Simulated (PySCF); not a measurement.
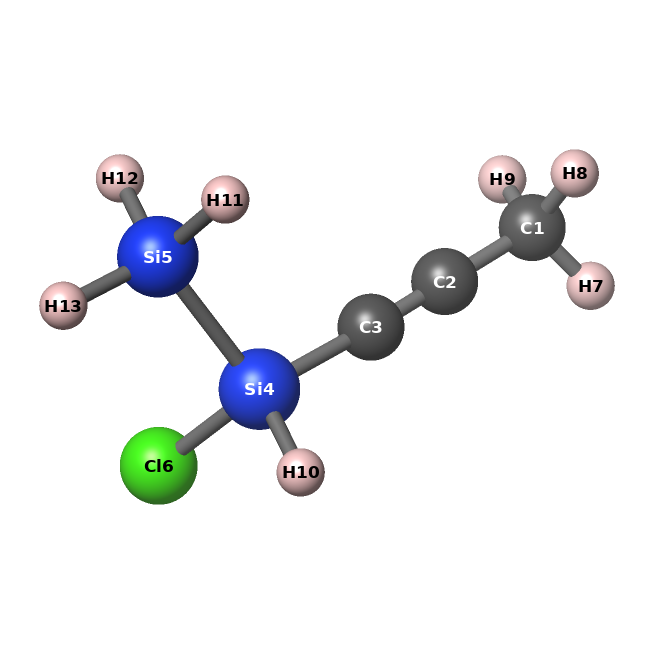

The computed structure is the end point of a PBE0-D3(BJ)/def2-SVP optimisation. No frequency run is at hand to confirm it as a minimum. Level of theory: delta-SCF UKS PBE, pcX-2 on the ionised atom, pcseg-1 elsewhere, spin-free X2C (PySCF 2.14.0).

Give the core-electron binding energies (to vacuum; p and d levels without spin–orbit splitting) of C1 1s, C2 1s, C3 1s, Si4 1s, Si4 2p, Si5 1s, Si5 2p, Cl6 1s, Cl6 2p.

| atom | level | binding energy (eV) |
| --- | --- | --- |
| C1 | 1s | 291.0 |
| C2 | 1s | 289.8 |
| C3 | 1s | 289.0 |
| Si4 | 1s | 1843.9 |
| Si4 | 2p | 106.9 |
| Si5 | 1s | 1842.9 |
| Si5 | 2p | 106.1 |
| Cl6 | 1s | 2823.6 |
| Cl6 | 2p | 205.0 |

Cost: the PySCF run behind this (13 atoms in its input) took 41 s (wall time) on one thread of Arm Neoverse V1, with a peak memory of 0.62 GiB. The host was shared with other jobs, which can slow a run.
